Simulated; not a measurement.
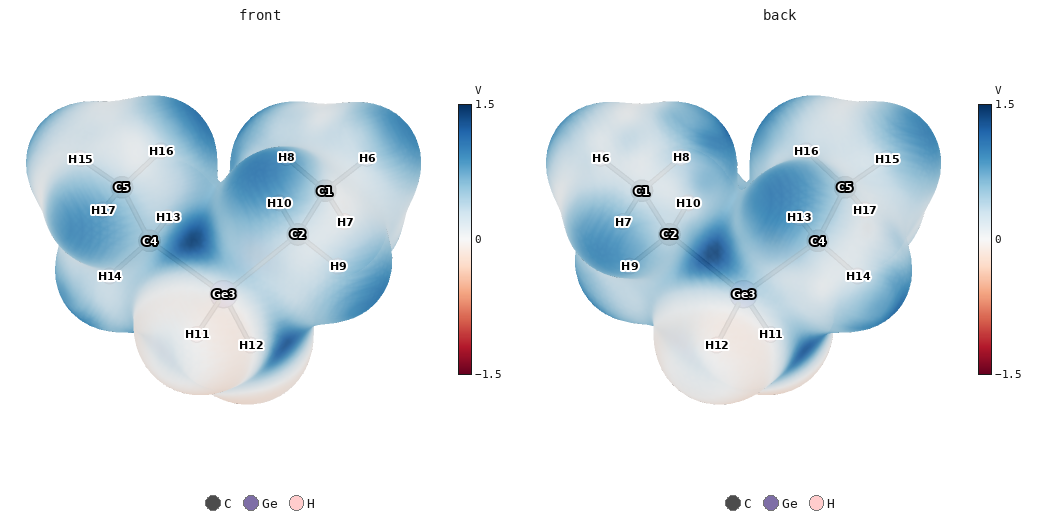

Figure 1: C$_{4}$H$_{12}$Ge (SMILES C[CH2][GeH2][CH2]C). The molecular electrostatic potential painted on the density surface at 0.004 e/bohr³, seen from the front and from behind; the colour scale runs from red (negative) to blue (positive).

Geometry: PBE0-D4/def2-TZVP.

These are results of RKS PBE0-D4/def2-TZVPP, not measurements.

```xyz
17

C     0.1521    0.6799   -2.0529
C     1.0386    0.9283   -0.8401
Ge    1.1381   -0.6174    0.3671
C    -0.6585   -1.1353    0.9672
C    -1.4053   -0.0019    1.6572
H     0.1210    1.5502   -2.7145
H     0.5102   -0.1672   -2.6444
H    -0.8781    0.4584   -1.7605
H     2.0571    1.1782   -1.1494
H     0.6738    1.7831   -0.2631
H     2.0054   -0.2647    1.5968
H     1.8027   -1.8007   -0.3726
H    -1.2152   -1.4906    0.0950
H    -0.5540   -1.9940    1.6360
H    -2.3980   -0.3175    1.9906
H    -1.5444    0.8537    0.9906
H    -0.8644    0.3574    2.5370
```

Question: Where is the surface potential most negative and most positive?

Answer: The most negative region (about −0.2 V) lies over H11 and H12, the most positive (about +1.3 V) over Ge3.

Run time: the PBE0-D4/def2-TZVPP single point behind this (17 atoms in its input) took 6.5 s of wall time on 4 threads of Arm Neoverse V2. Command: `dft run in.yaml --threads 4 --pin off --events-out ev --progress --plain --max-ram 11315MiB`. The host was shared, and the program was a development build.
